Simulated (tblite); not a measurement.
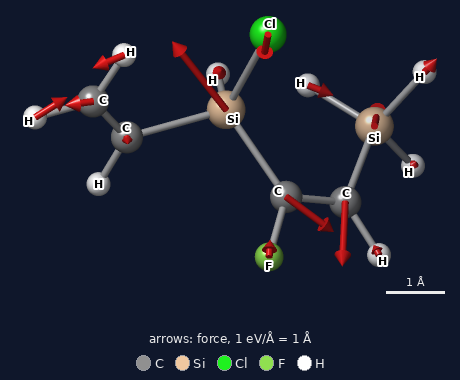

Starting geometry of C$_{4}$H$_{8}$ClFSi$_{2}$ with the computed forces as red arrows. A ball-and-stick model, seen at a tilt.

These are results of GFN2-xTB geometry optimisation, gas phase (tblite), not measurements. 

Question: Is this structure relaxed? If not, where do the atoms go?

Answer: It isn't relaxed: the largest force vector, on a Si atom, is 1.69 eV/Å. The final displacements have little in common with the starting forces (cosine between the two patterns 0.15). The energy falls by 0.375 eV in 120 geometry steps. An H atom moves most after the best rigid fit: 0.91 Å. By element the largest moves are H 0.91 Å, Cl 0.62 Å, F 0.52 Å, C 0.34 Å, Si 0.33 Å. Among the contacts that change: Si–Si 3.299 → 3.638 Å, C–Si 1.843 → 1.903 Å, Cl–Si 2.080 → 2.021 Å, C–Si 1.839 → 1.879 Å. Bond angles that change, for instance: Si–C–C 120.4° → 129.8°, Si–C–F 119.9° → 112.6°, C–Si–H 105.9° → 112.3°. Among other motions, groups turn about C–Si by about 20°. Cost: 1.8 s on 1 thread of Arm Neoverse N1, with other jobs on the host.
